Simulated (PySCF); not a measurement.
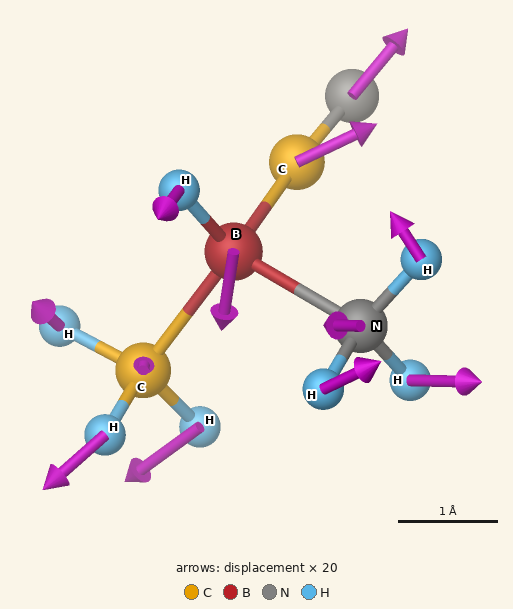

This is a relaxation of C$_{2}$H$_{7}$BN$_{2}$. The starting structure is drawn; purple arrows show the displacements, magnified 20 times. The two geometries are superimposed by the best rigid fit.

The picture is a ball-and-stick view, seen from a free direction.

The start comes from GFN2-xTB. Its atoms were then displaced at random by about 0.01 Å.

These are results of PySCF 2.14.0, density-fitted response routines, PBE0-D3(BJ)/def2-SVP geometry optimisation, gas phase, not measurements. 

Question: What happened in the run?

Answer: The atom that moves furthest after the best rigid fit is an H atom (0.057 Å). Largest moves by element: H 0.057 Å, B 0.050 Å, N 0.047 Å, C 0.045 Å. Some distances before and after: B–H 1.169 → 1.224 Å, C–H 1.057 → 1.104 Å, B–C 1.653 → 1.607 Å, B–C 1.548 → 1.586 Å. Among the angles between lasting bonds that change: H–N–H 112.5° → 108.2°, B–N–H 107.6° → 111.1°, C–B–C 111.6° → 114.2°. After 9 geometry steps the energy has fallen by 0.175 eV. Cost: 37 s on 1 thread of Arm Neoverse V1, with other jobs on the host.
